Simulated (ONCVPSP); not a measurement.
**An ONCV potential for phosphorus, from input to tests**

Do these settings give a usable potential? It is generated, then checked for transferability, scattering, ghosts and hardness.

Program: ONCVPSP 4.0.1. Reference atom: PBE, scalar-relativistic, spherical and spin-unpolarised. All values are calculated.

### 1 Settings

Typed settings, in words:

- element: phosphorus (P, Z = 15)
- type: optimised norm-conserving Vanderbilt (ONCV)
- frozen core: [He]
- valence charge: 13
- reference configuration: 2s2 2p6 3s2 3p3
- partial waves: 2s+3s: rc 0.85 bohr, ncon 4, nbas 8, qcut 12.6 1/bohr, 3 projectors, debl 0.6 Ha; 2p+3p: rc 1.00 bohr, ncon 4, nbas 7, qcut 17.2 1/bohr, 3 projectors, debl 2.3 Ha; d scattering state at 0.2 Ha: rc 0.90 bohr, ncon 3, nbas 8, qcut 11.4 1/bohr, 2 projectors, debl 1.6 Ha
- local potential: polynomial inside 0.80 bohr (lpopt 5, dvloc0 0 Ha)
- core correction: Teter function, parameters optimised by the program

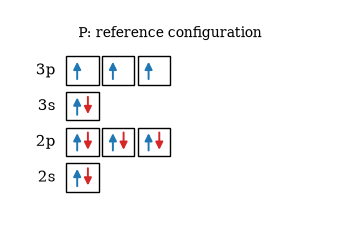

The outer shells as boxes. The arrows follow Hund's rule for the drawing; the calculation itself is spin-unpolarised.

The nodes and maxima of the atom's own shells, from an earlier all-electron run, set the scale for the radii.

All-electron outer shells of the reference configuration (PBE, scalar-relativistic, ld1.x):

```csv
shell,level (eV),outermost node (bohr),outermost maximum (bohr)
1s,-2084.17,–,0.07
2s,-173.99,0.14,0.42
2p,-124.49,–,0.36
3s,-13.97,0.65,1.58
3p,-5.51,0.64,1.83
```

### 2 Generating the potential

Contents of P.dat:

```
# ATOM AND REFERENCE CONFIGURATION
# atsym  z   nc   nv     iexc    psfile
  P 15.00    1    4        4      upf
#
#   n    l    f
    1    0    2.00
    2    0    2.00
    2    1    6.00
    3    0    2.00
    3    1    3.00
#
# PSEUDOPOTENTIAL AND OPTIMIZATION
# lmax
    2
#
#   l,   rc,      ep,       ncon, nbas, qcut
    0    0.85    0.00    4    8   12.60
    1    1.00    0.00    4    7   17.20
    2    0.90    0.20    3    8   11.40
#
# LOCAL POTENTIAL
# lloc, lpopt,  rc(5),   dvloc0
    4    5    0.80    0.00
#
# VANDERBILT-KLEINMAN-BYLANDER PROJECTORs
# l, nproj, debl
    0    3    0.60
    1    3    2.30
    2    2    1.60
#
# MODEL CORE CHARGE
# icmod, fcfact, rcfact
    4    0.25    0.00
#
# LOG DERIVATIVE ANALYSIS
# epsh1, epsh2, depsh
   -8.00    5.00    0.04
#
# OUTPUT GRID
# rlmax, drl
    6.00    0.01
#
# TEST CONFIGURATIONS
# ncnf
    4
# nvcnf
#   n    l    f
    4
    2    0    2.00
    2    1    6.00
    3    0    2.00
    3    1    2.00
#
    4
    2    0    2.00
    2    1    6.00
    3    0    2.00
    3    1    1.00
#
    4
    2    0    2.00
    2    1    6.00
    3    0    2.00
    3    1    0.00
#
    4
    2    0    2.00
    2    1    6.00
    3    0    1.00
    3    1    0.00
#
```

Launch:

```console
$ oncvpsp.x < P.dat > P.out
```

Output in P.out (without the consistency checks and plot data):

```text
ONCVPSP  (Optimized Norm-Conservinng Vanderbilt PSeudopotential)
scalar-relativistic version 4.0.1

#   n    l    f        energy (Ha)
    1    0    2.00    -7.6591891E+01
    2    0    2.00    -6.3940627E+00
    2    1    6.00    -4.5750485E+00
    3    0    2.00    -5.1336413E-01
    3    1    3.00    -2.0237180E-01

Reference configufation results
  iterations    26
  all-electron total energy (Ha)   -3.41902143D+02

Begin loop to  construct optimized pseudo wave functions
and semi-local pseudopoentials for all angular momenta

   Wellstate for l =  0  n =  4
     eigenvalue =   0.0866
     asymptotic potential =   0.5866
     half-point radius =  9.2920

Calculating optimized projector #   1

 for l=   0

    Fraction of norm inside rc  0.919265
    Optimizing pswf for qcut=  12.60 a_B^-1,  ecut=  79.38 Ha
    Residual kinetic energy error=  8.58D-06 Ha

    Energy error per electron        Cutoff
         Ha          eV             Ha
         0.01000     0.27211       27.70
         0.00100     0.02721       35.02
         0.00010     0.00272       59.65
         0.00001     0.00027       77.67

Calculating optimized projector #   2

 for l=   0

    Fraction of norm inside rc  0.046450
    Optimizing pswf for qcut=  12.60 a_B^-1,  ecut=  79.38 Ha
    Residual kinetic energy error=  8.24D-06 Ha

    Energy error per electron        Cutoff
         Ha          eV             Ha
         0.01000     0.27211       21.61
         0.00100     0.02721       30.00
         0.00010     0.00272       61.71
         0.00001     0.00027       77.92

Calculating optimized projector #   3

 for l=   0

    Fraction of norm inside rc  0.008414
    Optimizing pswf for qcut=  12.60 a_B^-1,  ecut=  79.38 Ha
    Residual kinetic energy error=  1.69D-06 Ha

    Energy error per electron        Cutoff
         Ha          eV             Ha
         0.01000     0.27211       15.21
         0.00100     0.02721       24.12
         0.00010     0.00272       33.88
         0.00001     0.00027       67.68

   Wellstate for l =  1  n =  4
     eigenvalue =   2.0976
     asymptotic potential =   2.5976
     half-point radius =  2.4168

Calculating optimized projector #   1

 for l=   1

    Fraction of norm inside rc  0.962405
    Optimizing pswf for qcut=  17.19 a_B^-1,  ecut= 147.69 Ha
    Residual kinetic energy error=  3.06D-08 Ha

    Energy error per electron        Cutoff
         Ha          eV             Ha
         0.01000     0.27211       83.65
         0.00100     0.02721      100.16
         0.00010     0.00272      113.88
         0.00001     0.00027      124.92

Calculating optimized projector #   2

 for l=   1

    Fraction of norm inside rc  0.045546
    Optimizing pswf for qcut=  17.19 a_B^-1,  ecut= 147.69 Ha
    Residual kinetic energy error=  6.00D-08 Ha

    Energy error per electron        Cutoff
         Ha          eV             Ha
         0.01000     0.27211       68.11
         0.00100     0.02721       90.95
         0.00010     0.00272      109.44
         0.00001     0.00027      124.12

Calculating optimized projector #   3

 for l=   1

    Fraction of norm inside rc  0.079676
    Optimizing pswf for qcut=  17.19 a_B^-1,  ecut= 147.69 Ha
    Residual kinetic energy error=  2.92D-07 Ha

    Energy error per electron        Cutoff
         Ha          eV             Ha
         0.01000     0.27211       77.06
         0.00100     0.02721       99.57
         0.00010     0.00272      117.55
         0.00001     0.00027      131.48

   Wellstate for l =  2  n =  3
     eigenvalue =   0.2000
     asymptotic potential =   0.7000
     half-point radius =  6.5642

   Wellstate for l =  2  n =  4
     eigenvalue =   1.8000
     asymptotic potential =   2.3000
     half-point radius =  3.0004

Calculating optimized projector #   1

 for l=   2

    Fraction of norm inside rc  0.011288
    Optimizing pswf for qcut=  11.38 a_B^-1,  ecut=  64.78 Ha
    Residual kinetic energy error=  4.30D-06 Ha

    Energy error per electron        Cutoff
         Ha          eV             Ha
         0.01000     0.27211       12.73
         0.00100     0.02721       29.94
         0.00010     0.00272       45.70
         0.00001     0.00027       59.07

Calculating optimized projector #   2

 for l=   2

    Fraction of norm inside rc  0.070385
    Optimizing pswf for qcut=  11.38 a_B^-1,  ecut=  64.78 Ha
    Residual kinetic energy error=  4.72D-05 Ha

    Energy error per electron        Cutoff
         Ha          eV             Ha
         0.01000     0.27211       30.54
         0.00100     0.02721       47.07
         0.00010     0.00272       60.56
         0.00001     0.00027      104.75

Construct Vanderbilt / Kleinmman-Bylander projectors

B matrix Hermiticity error, ll=   0
   1   2    7.9906E-04
   1   3   -3.7422E-04
   2   3    1.1805E-05

  Orthonormal projector coefficients  1.9146E+02  5.4550E+00 -5.2875E-01

B matrix Hermiticity error, ll=   1
   1   2    4.0764E-04
   1   3   -7.1136E-04
   2   3    8.1710E-05

  Orthonormal projector coefficients -2.1000E+01 -9.2121E+00 -1.4569E+00

B matrix Hermiticity error, ll=   2
   1   2    1.3602E-05

  Orthonormal projector coefficients -7.4898E+00 -1.7733E+00

Model core correction analysis
  based on d2Exc/dn_idn_j

d2excae - all-electron derivatives

   -9.146058D-02   -8.205153D-02   -5.425251D-03   -2.809983D-03
   -8.205301D-02   -8.999544D-02   -5.666356D-03   -3.845513D-03
   -5.424995D-03   -5.666224D-03   -3.600912D-02   -2.855045D-02
   -2.810026D-03   -3.845631D-03   -2.855124D-02   -2.687748D-02

d2excps - pseudofunction derivatives with no core correction

   -9.405943D-02   -8.487284D-02   -6.282915D-03   -3.449058D-03
   -8.487404D-02   -8.829837D-02   -5.556092D-03   -3.683155D-03
   -6.283579D-03   -5.555950D-03   -3.608171D-02   -2.857249D-02
   -3.449251D-03   -3.683298D-03   -2.857327D-02   -2.686778D-02

rms 2nd derivative error    1.321107E-03

rmatch, rhocmatch    0.1793  133.7092

Coarse scan for minimum error
  matrix elements: rms 2nd-derivative errors (mHa)
  column index : amplitude prefactor to rhocmatch
  row index : scale prefactor to rmatch

         1.500  2.000  2.500  3.000  3.500  4.000  4.500  5.000  5.500  6.000

  1.0    1.457  1.505  1.540  1.567  1.589  1.608  1.625  1.640  1.654  1.668
  1.1    1.497  1.545  1.582  1.612  1.638  1.661  1.682  1.701  1.720  1.737
  1.2    1.523  1.573  1.615  1.653  1.687  1.719  1.749  1.776  1.803  1.828
  1.3    1.546  1.609  1.668  1.721  1.771  1.816  1.858  1.897  1.934  1.969
  1.4    1.586  1.676  1.761  1.836  1.904  1.966  2.022  2.074  2.123  2.169
  1.5    1.655  1.784  1.899  2.000  2.088  2.167  2.238  2.304  2.365  2.423
  1.6    1.758  1.931  2.079  2.205  2.315  2.413  2.501  2.583  2.659  2.731
  1.7    1.892  2.111  2.294  2.449  2.583  2.702  2.811  2.912  3.006  3.096
  1.8    2.054  2.322  2.543  2.729  2.892  3.038  3.172  3.297  3.415  3.527
  1.9    2.241  2.562  2.826  3.051  3.248  3.427  3.593  3.748  3.895  4.035

Nelder-Mead iteration
 converged in  35 steps
amplitude prefactor, scale prefactor
    0.0908    3.1608

Optimized Teter model core charge

d2excps - pseudofunction derivatives with core correction

   -9.123462D-02   -8.371486D-02   -6.032878D-03   -3.386174D-03
   -8.371502D-02   -8.714204D-02   -5.471826D-03   -3.625157D-03
   -6.033337D-03   -5.471674D-03   -3.605795D-02   -2.856704D-02
   -3.386284D-03   -3.625283D-03   -2.856783D-02   -2.686432D-02

rms 2nd derivative error    9.779160E-04

Pseudoatom total energy -122.914387

Diagnostic tests using Vanderbilt-Kleinman-Bylander pseudopotentials
  1 or more projectors used as specified by nproj input data

   l    rcore       rmatch      e in        delta e   norm test  slope test

   0   0.8543819   0.8803228  -6.3940627   0.0000184   1.0002099   1.0002054
   0   0.8543819   0.8803228  -0.5133641   0.0000280   1.0000984   1.0000735
   0   0.8543819   0.8803228   0.0866359   0.0001791   1.0004522   1.0004522

   1   1.0041475   1.0346356  -4.5750485  -0.0000050   1.0002105   1.0002080
   1   1.0041475   1.0346356  -0.2023718   0.0000139   1.0000628   1.0000633
   1   1.0041475   1.0346356   2.0976282   0.0000457   1.0002864   1.0002864

   2   0.9016414   0.9290172   0.2000000  -0.0002275   1.0001181   1.0001181
   2   0.9016414   0.9290172   1.8000000  -0.0001747   1.0001587   1.0001587

 Testing for bound ghosts
   n   l    E NL Schr. Eq   E Basis Diag.   E Cutoff

   1   0       -6.394044       -6.394018    479.15
   2   0       -0.513336       -0.157648    479.15

   2   1       -4.575053       -4.575037    301.62
   3   1       -0.202358        0.056505    301.62

 Testing for highly-localized positive-energy ghosts
       l    <radius>/rc     E Basis Diag.   E Cutoff

       0        0.316264      498.855519    479.15  WARNING - GHOST(+)

Test configuration 0

   n   l     f        eae           eps        diff
   1   0  2.0000  -76.59189075
   2   0  2.0000   -6.39406272   -6.39404431    1.84D-05
   2   1  6.0000   -4.57504848   -4.57505344   -4.97D-06
   3   0  2.0000   -0.51336413   -0.51333615    2.80D-05
   3   1  3.0000   -0.20237180   -0.20235787    1.39D-05

    Total energies and differences
      AE_ref= -3.41902143D+02  AE_tst= -3.41902143D+02  dif=  0.00D+00
      PS_ref= -1.22914387D+02  PS_tst= -1.22914387D+02  dif= -5.68D-13
      PSP excitation error=  5.68D-13

Test configuration 1

   n   l     f        eae           eps        diff
   1   0  2.0000  -76.99054902
   2   0  2.0000   -6.78485345   -6.78468347    1.70D-04
   2   1  6.0000   -4.96658816   -4.96550705    1.08D-03
   3   0  2.0000   -0.85579034   -0.85576571    2.46D-05
   3   1  2.0000   -0.52239719   -0.52233890    5.83D-05

    Total energies and differences
      AE_ref= -3.41902143D+02  AE_tst= -3.41544589D+02  dif=  3.58D-01
      PS_ref= -1.22914387D+02  PS_tst= -1.22556843D+02  dif=  3.58D-01
      PSP excitation error=  1.02D-05

Test configuration 2

   n   l     f        eae           eps        diff
   1   0  2.0000  -77.48150135
   2   0  2.0000   -7.25895834   -7.25866667    2.92D-04
   2   1  6.0000   -5.44219278   -5.43910770    3.09D-03
   3   0  2.0000   -1.24787342   -1.24783500    3.84D-05
   3   1  1.0000   -0.89209700   -0.89190357    1.93D-04

    Total energies and differences
      AE_ref= -3.41902143D+02  AE_tst= -3.40840950D+02  dif=  1.06D+00
      PS_ref= -1.22914387D+02  PS_tst= -1.21853281D+02  dif=  1.06D+00
      PSP excitation error=  8.76D-05

Test configuration 3

   n   l     f        eae           eps        diff
   1   0  2.0000  -78.05541584
   2   0  2.0000   -7.80532563   -7.80494039    3.85D-04
   2   1  6.0000   -5.99094681   -5.98478165    6.17D-03
   3   0  2.0000   -1.67625132   -1.67615674    9.46D-05

    Total energies and differences
      AE_ref= -3.41902143D+02  AE_tst= -3.39748055D+02  dif=  2.15D+00
      PS_ref= -1.22914387D+02  PS_tst= -1.20760655D+02  dif=  2.15D+00
      PSP excitation error=  3.55D-04

Test configuration 4

   n   l     f        eae           eps        diff
   1   0  2.0000  -78.74429114
   2   0  2.0000   -8.45633806   -8.45872488   -2.39D-03
   2   1  6.0000   -6.64442779   -6.63794177    6.49D-03
   3   0  1.0000   -2.14852655   -2.14872393   -1.97D-04

    Total energies and differences
      AE_ref= -3.41902143D+02  AE_tst= -3.37836883D+02  dif=  4.07D+00
      PS_ref= -1.22914387D+02  PS_tst= -1.18849379D+02  dif=  4.07D+00
      PSP excitation error=  2.52D-04
```

Run time: 9 s. Hardware: 1 thread of Intel Xeon Platinum 8488C, shared host.

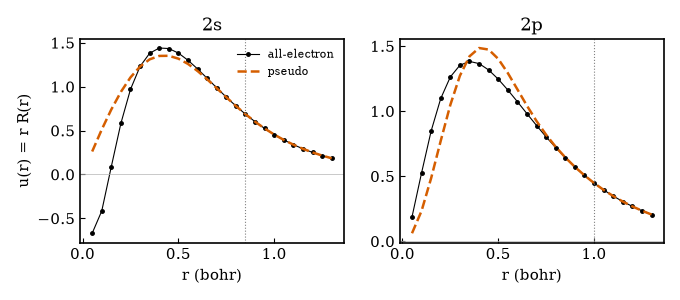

Bound waves of the atom and their pseudo partners (2s, 2p), with the matching radii dotted. The curves join 26 sampled radii.

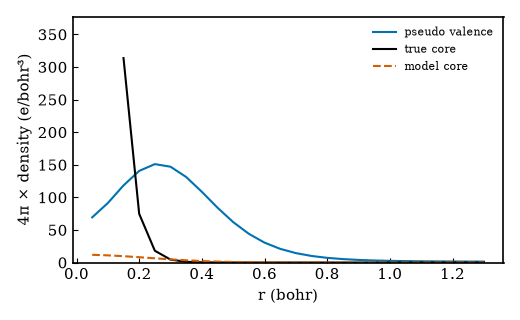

Valence density, true core and model core. The true core is left out near the nucleus, where the program caps it.

### 3 The configuration tests of the same run

The tests as a table, with energies relative to 2s2 2p6 3s2 3p3.

```csv
valence configuration,charge,ΔE all-electron (eV),error AE − PS (meV)
2s2 2p6 3s2 3p2,+1,9.730,+0.3
2s2 2p6 3s2 3p1,+2,28.877,+2.4
2s2 2p6 3s2 3p0,+3,58.616,+9.7
2s2 2p6 3s1 3p0,+4,110.621,+6.9
```

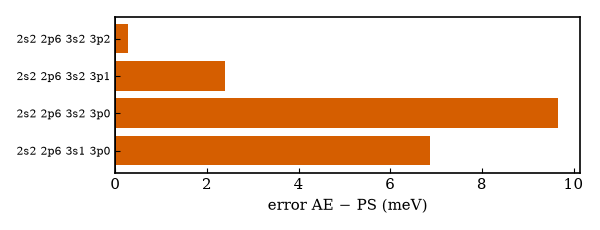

Error of the potential in each test configuration.

### 4 Scattering by logarithmic derivatives

Taken from the files of the generation run. The phase is arctan(r·R′/R) of the radial function R, unwrapped, with energies in Ha. A pole is an energy at which the radial function vanishes at the test radius. The pseudo phase is shifted by a multiple of π to meet the all-electron one at the reference energy. Levels narrower than the energy grid can be missing from the poles. The last column is the largest difference on the grid between −0.5 and +0.5 Ha.

| channel | radius (bohr) | reference (Ha) | poles AE | poles PS | window around the reference with phases within 0.05 rad (Ha) | largest difference near zero (rad) |
| --- | --- | --- | --- | --- | --- | --- |
| s | 0.86 | -0.51 | -4.85 | -4.85 | the whole range | 0.000 |
| p | 1.02 | -0.20 | -4.04 | -4.04 | the whole range | 0.000 |
| d | 0.91 | 0.20 | none | none | the whole range | 0.000 |

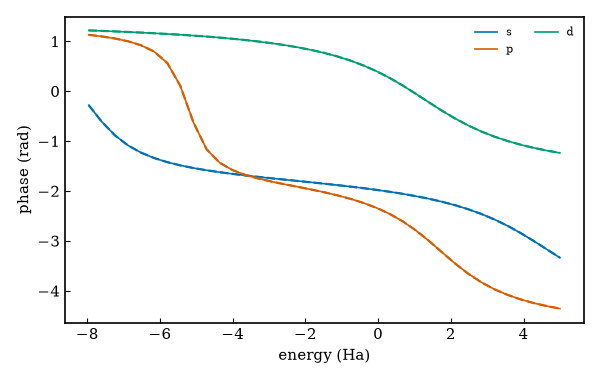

Phases by channel: all-electron solid, pseudo dashed.

### 5 Plane-wave cutoff and ghosts

From the same output: the cutoffs (Ha) at which the residual kinetic energy of the hardest occupied pseudo-wave falls to 1 and 0.1 mHa per electron are 100 Ha and 114 Ha.

The program's own ghost test: no bound ghost flagged; GHOST(+) flagged for s at 13574.6 eV.

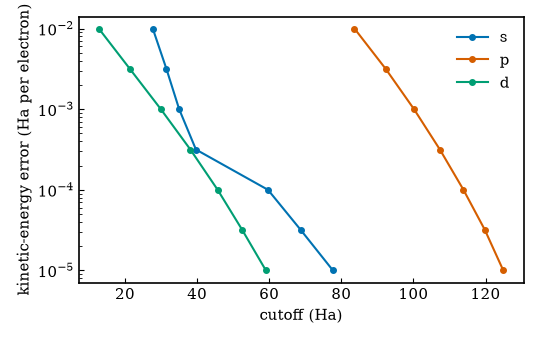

Convergence profile of the first projector's wave in each channel.

### 6 What came out

| quantity | value |
| --- | --- |
| cutoffs for 1 and 0.1 mHa per electron, occupied waves | 100 Ha and 114 Ha |
| bound ghosts | none found |
| GHOST(+) flags | none at low energy (1 near or above the test basis's cutoff) |
| largest test error (AE − PS) | +9.7 meV, for 2s2 2p6 3s2 3p0 |
| largest phase difference near zero energy, channels read | 0.000 rad |
| rms error of d²Exc/dn², without and with the model core | 1.32 and 0.98 mHa |

In words: By total energies transferability is good: the largest error is 9.7 meV on 58.6 eV, for 2s2 2p6 3s2 3p0. The potential is very hard: the looser tolerance needs 100 Ha. It is free of bound ghosts as far as tested. Near zero energy the phases of the channels with partial waves agree within 0.001 rad.
